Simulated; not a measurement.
# How the Ca(111) surface relaxes

A slab of four planes of Ca, cut to show its Ca(111) face. The atoms were relaxed with RPBE. Deeper planes are drawn paler.

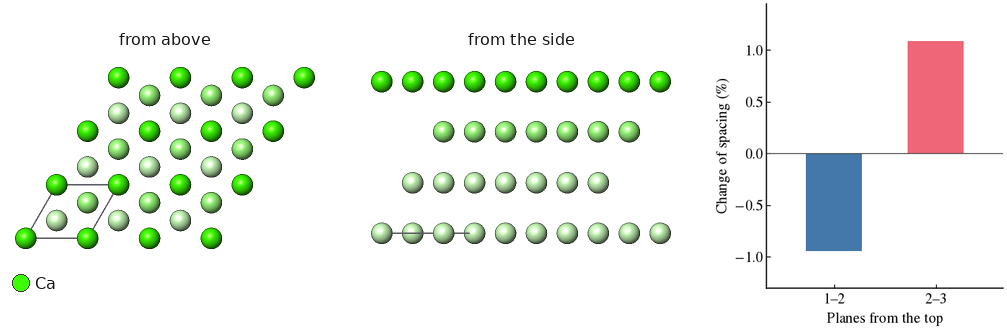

Before relaxing, all planes stood 3.222 Å apart, as in the crystal. The two lowest planes were held in place. The outermost spacing shrinks to 3.191 Å, by 0.9 %, and the one below it grows by 1.1 %. A surface atom has nine nearest neighbours, an atom inside the crystal twelve. On many metal surfaces this lack draws the outermost plane inward. The slab is thin and keeps the crystal's measured lattice constant in the plane, not the one that RPBE would give, so the percentages describe this slab better than a thick crystal.

The run (relaxation of atoms, RPBE, Ca, 4 atoms, k-mesh 9×9×1, cutoff 420 eV) took 13 s on 4 threads of Intel Xeon Platinum 8259CL at 2.50GHz (Skylake/Cascade Lake), shared host.
